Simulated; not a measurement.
# Band structure of 1T-MnBr₂ under 2H-NbSe₂ by spin

1T-MnBr₂ under 2H-NbSe₂, with a = 3.586 Å in the plane. Calculated with the PBE+U functional (a plane-wave cutoff of 420 eV and 18 × 18 × 1 k-points). The cell of 6 atoms carries a moment of 5.59 μB. Zero is the Fermi level, the same for both spins.

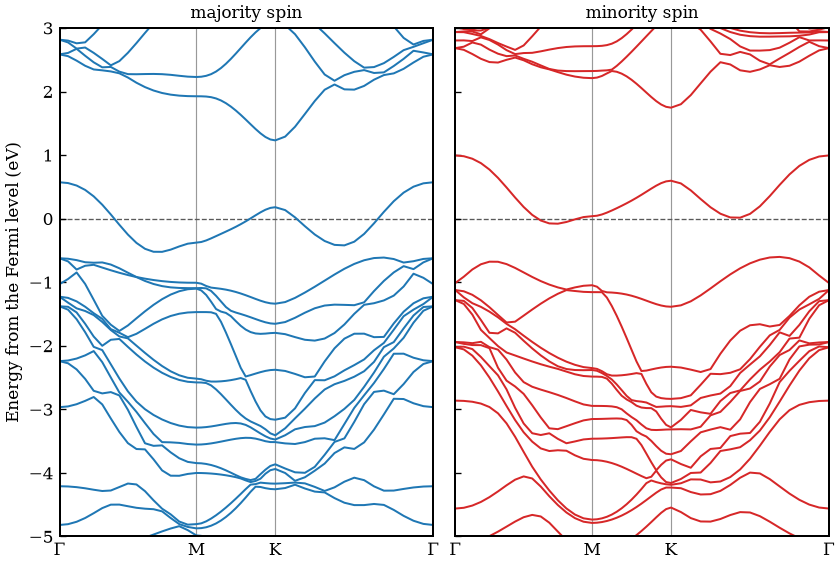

One majority band crosses the Fermi level. One minority band crosses the Fermi level. The bands are those of this one magnetic state; whether another order of the moments lies lower isn't tested here. The run leaves out spin–orbit coupling, which splits some of these bands by up to a few tenths of an eV.

Cost of the run (SCF, bands and DOS, PBE+U-D3(BJ), spin-polarised, MnNbSe2Br2, 6 atoms, k-mesh 18×18×1, cutoff 420 eV): 99 s of wall time on 4 threads of Arm Neoverse V1, shared host.
